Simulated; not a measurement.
# GeH$_{4}$O$_{3}$: molecular dynamics (part 1 of 5)

GeH$_{4}$O$_{3}$, computed with RKS B3LYP-D4/def2-SVP.

It belongs to a series of runs on one base structure; here: dynamics from the start. Figures and captions count atoms from 1; the log counts them from 0 in places.

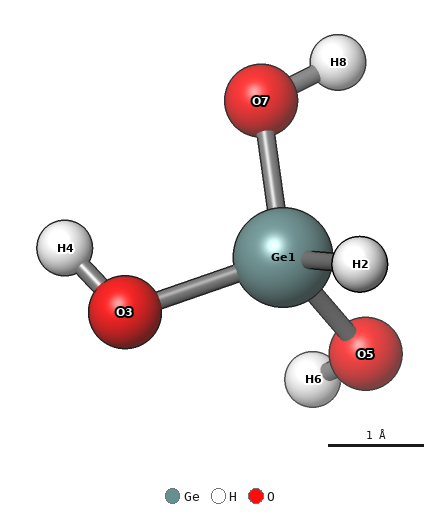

*The starting structure (ball-and-stick view, seen at a tilt; atoms are numbered from 1 in the order of the input). Sticks mark near contacts.*

### Key numbers

| quantity | value |
| --- | --- |
| outcome | finished |
| mean temperature over the second half | 779 K |
| trajectory | 100 steps, 50 fs |
| ensemble | nvt_nose_hoover |
| temperature in the input | 1500.0 K |
| time step | 0.5 fs |
| potential energy (last step) | −62715.2971 eV |
| mean-field energy (last step) | −62715.0859 eV |
| largest force (length of the vector) (last step) | 2.855 eV/Å |
| hardware | 1 thread of AMD EPYC (Zen 5), 32 GiB of memory available, shared host |
| wall time | 2.7 min |
| peak memory | 0.22 GiB |

### Remarks

So short a trajectory is not equilibrated. The thermostat's set value was ramped during the run, so the run isn't at equilibrium.

### The input
```yaml
crystal:
  periodic: [false, false, false]
  atoms:
    - { symbol: Ge, position_ang: [-0.036792, -0.073244, 0.244885] }
    - { symbol: H, position_ang: [0.089143, 0.127579, 1.755864] }
    - { symbol: O, position_ang: [1.5125, 0.0693, -0.6004] }
    - { symbol: H, position_ang: [1.697446, -0.725194, -1.121061] }
    - { symbol: O, position_ang: [-1.159406, 1.179334, -0.316682] }
    - { symbol: H, position_ang: [-1.086258, 1.342511, -1.267321] }
    - { symbol: O, position_ang: [-0.592169, -1.696728, -0.233732] }
    - { symbol: H, position_ang: [-1.517064, -1.872057, -0.014653] }
basis:
  gaussian: { orbitals: def2-SVP }
hamiltonian:
  xc: b3lyp
  dispersion: d4
md:
  timestep: 0.5
  n_steps: 100
  ensemble: nvt_nose_hoover
  temperature: 1500.0
  initial_velocities: maxwell_boltzmann
  seed: 895235
  nose_hoover: { tau: 100.0, chain_length: 5 }
  temperature_schedule:
    - { n_steps: 25, end_temperature: 1500.0 }
    - { n_steps: 75, end_temperature: 10.0 }
```

Launched with:
```bash
dft run input.yaml --threads 1 --pin off --max-ram 2048MiB --backend cpu --events-out ev --progress --plain --runs-dir out
```

### The program's output
```
Engine: dft, x86_64-unknown-linux-gnu
Functional definition: B3LYP
  parameter a0 = 0.2
  parameter ax = 0.72
  parameter ac = 0.81
  exchange = (1 - a0 - ax)*slater_x + ax*b88_x + a0*exact_x
  correlation = (1 - ac)*vwn_rpa_c + ac*lyp_c
972 factors; integrals over basis functions are off by at most 3.3e-4 eV
mean field evaluation 1: about -62703.4971 eV, gradient 8.5e1 eV
mean field evaluation 2: about -62679.7703 eV, gradient 1.4e2 eV
mean field evaluation 4: about -62715.5342 eV, gradient 2.3e0 eV
mean field evaluation 8: about -62715.5549 eV, gradient 6.5e-2 eV
mean field -62715.55489541 eV, -2304.7541322764 hartree, gradient 3.1e-5 eV, S^2 0.000000; 0 other end points of the search recorded, 0 dependent functions left out
the calculation of the forces begins
reference -62715.55510572 eV, -2304.7541400053 hartree; 30, 30 occupied and 64, 64 virtual orbitals, 972 factors
md step     0: t =     0.00 fs  T =  1500.0 K (target 1500.0 K)  F+E_penalty+E_count = -62715.76769790 eV  E_kin = 1.163340 eV  conserved = -62714.60435791 eV  (25 SCF iters)
these checks for a lower state are left out or cut short: starts, cluster_reference, orbital_swaps, neighbouring_geometries, increment
972 factors; integrals over basis functions are off by at most 3.2e-4 eV
mean field evaluation 16: about -62715.4958 eV, gradient 2.7e0 eV
mean field -62715.52525212 eV, -2304.7530429057 hartree, gradient 4.7e-5 eV, S^2 0.000000; 0 other end points of the search recorded, 0 dependent functions left out
the calculation of the forces begins
reference -62715.52546469 eV, -2304.7530507173 hartree; 30, 30 occupied and 64, 64 virtual orbitals, 972 factors
md step     1: t =     0.50 fs  T =  1462.2 K (target 1500.0 K)  F+E_penalty+E_count = -62715.73771875 eV  E_kin = 1.134020 eV  conserved = -62714.60369876 eV  (26 SCF iters, 3 dispersion substeps)
[... from here on the SCF iterations and repeated set-up lines of each step are left out, up to the last step ...]
md step     2: t =     1.00 fs  T =  1362.4 K (target 1500.0 K)  F+E_penalty+E_count = -62715.65863736 eV  E_kin = 1.056596 eV  conserved = -62714.60204300 eV  (26 SCF iters, 3 dispersion substeps)
md step     3: t =     1.50 fs  T =  1233.1 K (target 1500.0 K)  F+E_penalty+E_count = -62715.55654406 eV  E_kin = 0.956369 eV  conserved = -62714.60018340 eV  (26 SCF iters, 3 dispersion substeps)
md step     4: t =     2.00 fs  T =  1112.1 K (target 1500.0 K)  F+E_penalty+E_count = -62715.46118962 eV  E_kin = 0.862521 eV  conserved = -62714.59869031 eV  (26 SCF iters, 3 dispersion substeps)
md step     5: t =     2.50 fs  T =  1030.0 K (target 1500.0 K)  F+E_penalty+E_count = -62715.39665565 eV  E_kin = 0.798805 eV  conserved = -62714.59789574 eV  (26 SCF iters, 3 dispersion substeps)
md step     6: t =     3.00 fs  T =  1002.9 K (target 1500.0 K)  F+E_penalty+E_count = -62715.37570673 eV  E_kin = 0.777818 eV  conserved = -62714.59796785 eV  (26 SCF iters, 3 dispersion substeps)
md step     7: t =     3.50 fs  T =  1029.2 K (target 1500.0 K)  F+E_penalty+E_count = -62715.39699466 eV  E_kin = 0.798193 eV  conserved = -62714.59892802 eV  (26 SCF iters, 3 dispersion substeps)
md step     8: t =     4.00 fs  T =  1088.9 K (target 1500.0 K)  F+E_penalty+E_count = -62715.44492348 eV  E_kin = 0.844528 eV  conserved = -62714.60058372 eV  (26 SCF iters, 3 dispersion substeps)
md step     9: t =     4.50 fs  T =  1148.8 K (target 1500.0 K)  F+E_penalty+E_count = -62715.49311898 eV  E_kin = 0.890957 eV  conserved = -62714.60242812 eV  (25 SCF iters, 3 dispersion substeps)
md step    10: t =     5.00 fs  T =  1172.8 K (target 1500.0 K)  F+E_penalty+E_count = -62715.51281659 eV  E_kin = 0.909547 eV  conserved = -62714.60362668 eV  (26 SCF iters, 3 dispersion substeps)
md step    11: t =     5.50 fs  T =  1138.6 K (target 1500.0 K)  F+E_penalty+E_count = -62715.48589223 eV  E_kin = 0.883045 eV  conserved = -62714.60330496 eV  (26 SCF iters, 3 dispersion substeps)
md step    12: t =     6.00 fs  T =  1053.4 K (target 1500.0 K)  F+E_penalty+E_count = -62715.41764878 eV  E_kin = 0.816951 eV  conserved = -62714.60126040 eV  (26 SCF iters, 3 dispersion substeps)
md step    13: t =     6.50 fs  T =   955.2 K (target 1500.0 K)  F+E_penalty+E_count = -62715.33878711 eV  E_kin = 0.740825 eV  conserved = -62714.59863387 eV  (27 SCF iters, 3 dispersion substeps)
md step    14: t =     7.00 fs  T =   891.2 K (target 1500.0 K)  F+E_penalty+E_count = -62715.28782324 eV  E_kin = 0.691188 eV  conserved = -62714.59741946 eV  (27 SCF iters, 3 dispersion substeps)
md step    15: t =     7.50 fs  T =   882.6 K (target 1500.0 K)  F+E_penalty+E_count = -62715.28223231 eV  E_kin = 0.684519 eV  conserved = -62714.59861998 eV  (26 SCF iters, 3 dispersion substeps)
md step    16: t =     8.00 fs  T =   908.0 K (target 1500.0 K)  F+E_penalty+E_count = -62715.30427123 eV  E_kin = 0.704177 eV  conserved = -62714.60113816 eV  (26 SCF iters, 3 dispersion substeps)
md step    17: t =     8.50 fs  T =   921.5 K (target 1500.0 K)  F+E_penalty+E_count = -62715.31647078 eV  E_kin = 0.714676 eV  conserved = -62714.60299327 eV  (26 SCF iters, 3 dispersion substeps)
md step    18: t =     9.00 fs  T =   887.8 K (target 1500.0 K)  F+E_penalty+E_count = -62715.29032627 eV  E_kin = 0.688536 eV  conserved = -62714.60315576 eV  (26 SCF iters, 3 dispersion substeps)
md step    19: t =     9.50 fs  T =   802.0 K (target 1500.0 K)  F+E_penalty+E_count = -62715.22238242 eV  E_kin = 0.622003 eV  conserved = -62714.60191382 eV  (26 SCF iters, 3 dispersion substeps)
md step    20: t =    10.00 fs  T =   686.7 K (target 1500.0 K)  F+E_penalty+E_count = -62715.13103650 eV  E_kin = 0.532604 eV  conserved = -62714.60012928 eV  (26 SCF iters, 3 dispersion substeps)
md step    21: t =    10.50 fs  T =   576.6 K (target 1500.0 K)  F+E_penalty+E_count = -62715.04390347 eV  E_kin = 0.447199 eV  conserved = -62714.59855227 eV  (26 SCF iters, 3 dispersion substeps)
md step    22: t =    11.00 fs  T =   503.3 K (target 1500.0 K)  F+E_penalty+E_count = -62714.98597783 eV  E_kin = 0.390355 eV  conserved = -62714.59761305 eV  (26 SCF iters, 3 dispersion substeps)
md step    23: t =    11.50 fs  T =   486.1 K (target 1500.0 K)  F+E_penalty+E_count = -62714.97237992 eV  E_kin = 0.377029 eV  conserved = -62714.59748406 eV  (26 SCF iters, 3 dispersion substeps)
md step    24: t =    12.00 fs  T =   527.8 K (target 1500.0 K)  F+E_penalty+E_count = -62715.00523445 eV  E_kin = 0.409352 eV  conserved = -62714.59817554 eV  (26 SCF iters, 3 dispersion substeps)
md step    25: t =    12.50 fs  T =   614.2 K (target 1500.0 K)  F+E_penalty+E_count = -62715.07342498 eV  E_kin = 0.476355 eV  conserved = -62714.59955783 eV  (26 SCF iters, 3 dispersion substeps)
md step    26: t =    13.00 fs  T =   717.3 K (target 1490.1 K)  F+E_penalty+E_count = -62715.15489596 eV  E_kin = 0.556325 eV  conserved = -62714.60130120 eV  (26 SCF iters, 3 dispersion substeps)
md step    27: t =    13.50 fs  T =   802.7 K (target 1470.2 K)  F+E_penalty+E_count = -62715.22228583 eV  E_kin = 0.622505 eV  conserved = -62714.60280267 eV  (26 SCF iters, 3 dispersion substeps)
md step    28: t =    14.00 fs  T =   841.7 K (target 1450.3 K)  F+E_penalty+E_count = -62715.25267022 eV  E_kin = 0.652762 eV  conserved = -62714.60326146 eV  (26 SCF iters, 3 dispersion substeps)
md step    29: t =    14.50 fs  T =   826.8 K (target 1430.5 K)  F+E_penalty+E_count = -62715.23969600 eV  E_kin = 0.641270 eV  conserved = -62714.60212833 eV  (26 SCF iters, 3 dispersion substeps)
md step    30: t =    15.00 fs  T =   780.5 K (target 1410.6 K)  F+E_penalty+E_count = -62715.20112292 eV  E_kin = 0.605362 eV  conserved = -62714.59981272 eV  (26 SCF iters, 3 dispersion substeps)
md step    31: t =    15.50 fs  T =   745.6 K (target 1390.7 K)  F+E_penalty+E_count = -62715.17173619 eV  E_kin = 0.578236 eV  conserved = -62714.59789719 eV  (26 SCF iters, 3 dispersion substeps)
md step    32: t =    16.00 fs  T =   756.4 K (target 1370.9 K)  F+E_penalty+E_count = -62715.17985512 eV  E_kin = 0.586622 eV  conserved = -62714.59798314 eV  (27 SCF iters, 3 dispersion substeps)
md step    33: t =    16.50 fs  T =   811.8 K (target 1351.0 K)  F+E_penalty+E_count = -62715.22447707 eV  E_kin = 0.629575 eV  conserved = -62714.60003535 eV  (27 SCF iters, 3 dispersion substeps)
md step    34: t =    17.00 fs  T =   875.5 K (target 1331.1 K)  F+E_penalty+E_count = -62715.27581450 eV  E_kin = 0.678999 eV  conserved = -62714.60237360 eV  (26 SCF iters, 3 dispersion substeps)
md step    35: t =    17.50 fs  T =   905.0 K (target 1311.3 K)  F+E_penalty+E_count = -62715.29924677 eV  E_kin = 0.701882 eV  conserved = -62714.60338318 eV  (26 SCF iters, 3 dispersion substeps)
md step    36: t =    18.00 fs  T =   880.6 K (target 1291.4 K)  F+E_penalty+E_count = -62715.27918751 eV  E_kin = 0.682948 eV  conserved = -62714.60273095 eV  (26 SCF iters, 3 dispersion substeps)
md step    37: t =    18.50 fs  T =   813.4 K (target 1271.5 K)  F+E_penalty+E_count = -62715.22502846 eV  E_kin = 0.630874 eV  conserved = -62714.60110498 eV  (26 SCF iters, 3 dispersion substeps)
md step    38: t =    19.00 fs  T =   734.4 K (target 1251.7 K)  F+E_penalty+E_count = -62715.16162073 eV  E_kin = 0.569604 eV  conserved = -62714.59939848 eV  (27 SCF iters, 3 dispersion substeps)
md step    39: t =    19.50 fs  T =   677.3 K (target 1231.8 K)  F+E_penalty+E_count = -62715.11574655 eV  E_kin = 0.525308 eV  conserved = -62714.59822461 eV  (27 SCF iters, 3 dispersion substeps)
md step    40: t =    20.00 fs  T =   666.0 K (target 1211.9 K)  F+E_penalty+E_count = -62715.10621997 eV  E_kin = 0.516554 eV  conserved = -62714.59784929 eV  (26 SCF iters, 3 dispersion substeps)
md step    41: t =    20.50 fs  T =   708.6 K (target 1192.1 K)  F+E_penalty+E_count = -62715.13922633 eV  E_kin = 0.549530 eV  conserved = -62714.59829771 eV  (27 SCF iters, 3 dispersion substeps)
md step    42: t =    21.00 fs  T =   795.8 K (target 1172.2 K)  F+E_penalty+E_count = -62715.20760542 eV  E_kin = 0.617219 eV  conserved = -62714.59945703 eV  (27 SCF iters, 3 dispersion substeps)
md step    43: t =    21.50 fs  T =   904.1 K (target 1152.3 K)  F+E_penalty+E_count = -62715.29265259 eV  E_kin = 0.701170 eV  conserved = -62714.60109507 eV  (27 SCF iters, 3 dispersion substeps)
md step    44: t =    22.00 fs  T =  1000.0 K (target 1132.5 K)  F+E_penalty+E_count = -62715.36814218 eV  E_kin = 0.775574 eV  conserved = -62714.60279599 eV  (27 SCF iters, 3 dispersion substeps)
md step    45: t =    22.50 fs  T =  1050.0 K (target 1112.6 K)  F+E_penalty+E_count = -62715.40735067 eV  E_kin = 0.814338 eV  conserved = -62714.60390807 eV  (26 SCF iters, 3 dispersion substeps)
md step    46: t =    23.00 fs  T =  1033.3 K (target 1092.7 K)  F+E_penalty+E_count = -62715.39349436 eV  E_kin = 0.801387 eV  conserved = -62714.60368431 eV  (26 SCF iters, 3 dispersion substeps)
md step    47: t =    23.50 fs  T =   955.9 K (target 1072.9 K)  F+E_penalty+E_count = -62715.33089034 eV  E_kin = 0.741320 eV  conserved = -62714.60180004 eV  (25 SCF iters, 3 dispersion substeps)
md step    48: t =    24.00 fs  T =   854.5 K (target 1053.0 K)  F+E_penalty+E_count = -62715.24888223 eV  E_kin = 0.662684 eV  conserved = -62714.59902719 eV  (26 SCF iters, 3 dispersion substeps)
md step    49: t =    24.50 fs  T =   780.8 K (target 1033.1 K)  F+E_penalty+E_count = -62715.18932909 eV  E_kin = 0.605539 eV  conserved = -62714.59716597 eV  (26 SCF iters, 3 dispersion substeps)
md step    50: t =    25.00 fs  T =   768.8 K (target 1013.3 K)  F+E_penalty+E_count = -62715.17995693 eV  E_kin = 0.596251 eV  conserved = -62714.59760713 eV  (26 SCF iters, 3 dispersion substeps)
md step    51: t =    25.50 fs  T =   811.0 K (target 993.4 K)  F+E_penalty+E_count = -62715.21438415 eV  E_kin = 0.628960 eV  conserved = -62714.59986947 eV  (26 SCF iters, 3 dispersion substeps)
md step    52: t =    26.00 fs  T =   866.3 K (target 973.5 K)  F+E_penalty+E_count = -62715.25890883 eV  E_kin = 0.671833 eV  conserved = -62714.60210541 eV  (26 SCF iters, 3 dispersion substeps)
md step    53: t =    26.50 fs  T =   892.1 K (target 953.7 K)  F+E_penalty+E_count = -62715.27913543 eV  E_kin = 0.691863 eV  conserved = -62714.60291832 eV  (27 SCF iters, 3 dispersion substeps)
md step    54: t =    27.00 fs  T =   870.7 K (target 933.8 K)  F+E_penalty+E_count = -62715.26121669 eV  E_kin = 0.675264 eV  conserved = -62714.60221913 eV  (26 SCF iters, 3 dispersion substeps)
md step    55: t =    27.50 fs  T =   813.1 K (target 913.9 K)  F+E_penalty+E_count = -62715.21447232 eV  E_kin = 0.630610 eV  conserved = -62714.60072429 eV  (28 SCF iters, 3 dispersion substeps)
md step    56: t =    28.00 fs  T =   747.2 K (target 894.1 K)  F+E_penalty+E_count = -62715.16131559 eV  E_kin = 0.579520 eV  conserved = -62714.59921364 eV  (27 SCF iters, 3 dispersion substeps)
md step    57: t =    28.50 fs  T =   702.7 K (target 874.2 K)  F+E_penalty+E_count = -62715.12525378 eV  E_kin = 0.545001 eV  conserved = -62714.59819274 eV  (27 SCF iters, 3 dispersion substeps)
md step    58: t =    29.00 fs  T =   700.3 K (target 854.3 K)  F+E_penalty+E_count = -62715.12253676 eV  E_kin = 0.543087 eV  conserved = -62714.59789967 eV  (27 SCF iters, 3 dispersion substeps)
md step    59: t =    29.50 fs  T =   746.0 K (target 834.5 K)  F+E_penalty+E_count = -62715.15795418 eV  E_kin = 0.578538 eV  conserved = -62714.59839747 eV  (27 SCF iters, 3 dispersion substeps)
md step    60: t =    30.00 fs  T =   829.8 K (target 814.6 K)  F+E_penalty+E_count = -62715.22364280 eV  E_kin = 0.643588 eV  conserved = -62714.59961858 eV  (26 SCF iters, 3 dispersion substeps)
md step    61: t =    30.50 fs  T =   927.3 K (target 794.7 K)  F+E_penalty+E_count = -62715.30030576 eV  E_kin = 0.719193 eV  conserved = -62714.60132591 eV  (25 SCF iters, 3 dispersion substeps)
md step    62: t =    31.00 fs  T =  1004.8 K (target 774.9 K)  F+E_penalty+E_count = -62715.36140491 eV  E_kin = 0.779313 eV  conserved = -62714.60301296 eV  (26 SCF iters, 3 dispersion substeps)
md step    63: t =    31.50 fs  T =  1030.6 K (target 755.0 K)  F+E_penalty+E_count = -62715.38150620 eV  E_kin = 0.799268 eV  conserved = -62714.60389427 eV  (26 SCF iters, 3 dispersion substeps)
md step    64: t =    32.00 fs  T =   989.8 K (target 735.1 K)  F+E_penalty+E_count = -62715.34846640 eV  E_kin = 0.767641 eV  conserved = -62714.60319805 eV  (26 SCF iters, 3 dispersion substeps)
md step    65: t =    32.50 fs  T =   898.2 K (target 715.3 K)  F+E_penalty+E_count = -62715.27448030 eV  E_kin = 0.696631 eV  conserved = -62714.60087946 eV  (26 SCF iters, 3 dispersion substeps)
md step    66: t =    33.00 fs  T =   800.5 K (target 695.4 K)  F+E_penalty+E_count = -62715.19547157 eV  E_kin = 0.620859 eV  conserved = -62714.59822583 eV  (26 SCF iters, 3 dispersion substeps)
md step    67: t =    33.50 fs  T =   745.5 K (target 675.5 K)  F+E_penalty+E_count = -62715.15125145 eV  E_kin = 0.578183 eV  conserved = -62714.59720827 eV  (26 SCF iters, 3 dispersion substeps)
md step    68: t =    34.00 fs  T =   751.8 K (target 655.7 K)  F+E_penalty+E_count = -62715.15699228 eV  E_kin = 0.583037 eV  conserved = -62714.59860228 eV  (26 SCF iters, 3 dispersion substeps)
md step    69: t =    34.50 fs  T =   794.7 K (target 635.8 K)  F+E_penalty+E_count = -62715.19230230 eV  E_kin = 0.616342 eV  conserved = -62714.60112703 eV  (26 SCF iters, 3 dispersion substeps)
md step    70: t =    35.00 fs  T =   828.2 K (target 615.9 K)  F+E_penalty+E_count = -62715.21944901 eV  E_kin = 0.642288 eV  conserved = -62714.60286496 eV  (25 SCF iters, 3 dispersion substeps)
md step    71: t =    35.50 fs  T =   818.4 K (target 596.1 K)  F+E_penalty+E_count = -62715.21141480 eV  E_kin = 0.634687 eV  conserved = -62714.60296575 eV  (26 SCF iters, 3 dispersion substeps)
md step    72: t =    36.00 fs  T =   761.3 K (target 576.2 K)  F+E_penalty+E_count = -62715.16551474 eV  E_kin = 0.590442 eV  conserved = -62714.60181370 eV  (26 SCF iters, 3 dispersion substeps)
md step    73: t =    36.50 fs  T =   677.8 K (target 556.3 K)  F+E_penalty+E_count = -62715.09872879 eV  E_kin = 0.525677 eV  conserved = -62714.60024096 eV  (26 SCF iters, 3 dispersion substeps)
md step    74: t =    37.00 fs  T =   598.3 K (target 536.5 K)  F+E_penalty+E_count = -62715.03534310 eV  E_kin = 0.464004 eV  conserved = -62714.59892090 eV  (26 SCF iters, 3 dispersion substeps)
md step    75: t =    37.50 fs  T =   549.2 K (target 516.6 K)  F+E_penalty+E_count = -62714.99620595 eV  E_kin = 0.425920 eV  conserved = -62714.59821801 eV  (26 SCF iters, 3 dispersion substeps)
md step    76: t =    38.00 fs  T =   544.7 K (target 496.7 K)  F+E_penalty+E_count = -62714.99248615 eV  E_kin = 0.422480 eV  conserved = -62714.59827135 eV  (27 SCF iters, 3 dispersion substeps)
md step    77: t =    38.50 fs  T =   583.7 K (target 476.9 K)  F+E_penalty+E_count = -62715.02314813 eV  E_kin = 0.452678 eV  conserved = -62714.59907641 eV  (27 SCF iters, 3 dispersion substeps)
md step    78: t =    39.00 fs  T =   649.3 K (target 457.0 K)  F+E_penalty+E_count = -62715.07505635 eV  E_kin = 0.503549 eV  conserved = -62714.60048012 eV  (26 SCF iters, 3 dispersion substeps)
md step    79: t =    39.50 fs  T =   713.1 K (target 437.1 K)  F+E_penalty+E_count = -62715.12576567 eV  E_kin = 0.553034 eV  conserved = -62714.60209890 eV  (26 SCF iters, 3 dispersion substeps)
md step    80: t =    40.00 fs  T =   743.4 K (target 417.3 K)  F+E_penalty+E_count = -62715.15006623 eV  E_kin = 0.576579 eV  conserved = -62714.60325763 eV  (26 SCF iters, 3 dispersion substeps)
md step    81: t =    40.50 fs  T =   719.3 K (target 397.4 K)  F+E_penalty+E_count = -62715.13081463 eV  E_kin = 0.557834 eV  conserved = -62714.60313465 eV  (26 SCF iters, 3 dispersion substeps)
md step    82: t =    41.00 fs  T =   645.2 K (target 377.5 K)  F+E_penalty+E_count = -62715.07119584 eV  E_kin = 0.500363 eV  conserved = -62714.60132274 eV  (26 SCF iters, 3 dispersion substeps)
md step    83: t =    41.50 fs  T =   557.1 K (target 357.7 K)  F+E_penalty+E_count = -62714.99984264 eV  E_kin = 0.432052 eV  conserved = -62714.59855999 eV  (26 SCF iters, 3 dispersion substeps)
md step    84: t =    42.00 fs  T =   506.7 K (target 337.8 K)  F+E_penalty+E_count = -62714.95869546 eV  E_kin = 0.392989 eV  conserved = -62714.59671105 eV  (26 SCF iters, 3 dispersion substeps)
md step    85: t =    42.50 fs  T =   527.7 K (target 317.9 K)  F+E_penalty+E_count = -62714.97530499 eV  E_kin = 0.409250 eV  conserved = -62714.59727650 eV  (26 SCF iters, 3 dispersion substeps)
md step    86: t =    43.00 fs  T =   609.9 K (target 298.1 K)  F+E_penalty+E_count = -62715.04132727 eV  E_kin = 0.472995 eV  conserved = -62714.59977646 eV  (25 SCF iters, 3 dispersion substeps)
md step    87: t =    43.50 fs  T =   707.6 K (target 278.2 K)  F+E_penalty+E_count = -62715.11936638 eV  E_kin = 0.548809 eV  conserved = -62714.60223063 eV  (26 SCF iters, 3 dispersion substeps)
md step    88: t =    44.00 fs  T =   774.1 K (target 258.3 K)  F+E_penalty+E_count = -62715.17156914 eV  E_kin = 0.600329 eV  conserved = -62714.60312531 eV  (26 SCF iters, 3 dispersion substeps)
md step    89: t =    44.50 fs  T =   789.5 K (target 238.5 K)  F+E_penalty+E_count = -62715.18264186 eV  E_kin = 0.612306 eV  conserved = -62714.60238171 eV  (26 SCF iters, 3 dispersion substeps)
md step    90: t =    45.00 fs  T =   765.6 K (target 218.6 K)  F+E_penalty+E_count = -62715.16240883 eV  E_kin = 0.593731 eV  conserved = -62714.60081044 eV  (26 SCF iters, 3 dispersion substeps)
md step    91: t =    45.50 fs  T =   731.4 K (target 198.7 K)  F+E_penalty+E_count = -62715.13436725 eV  E_kin = 0.567230 eV  conserved = -62714.59927647 eV  (26 SCF iters, 3 dispersion substeps)
```
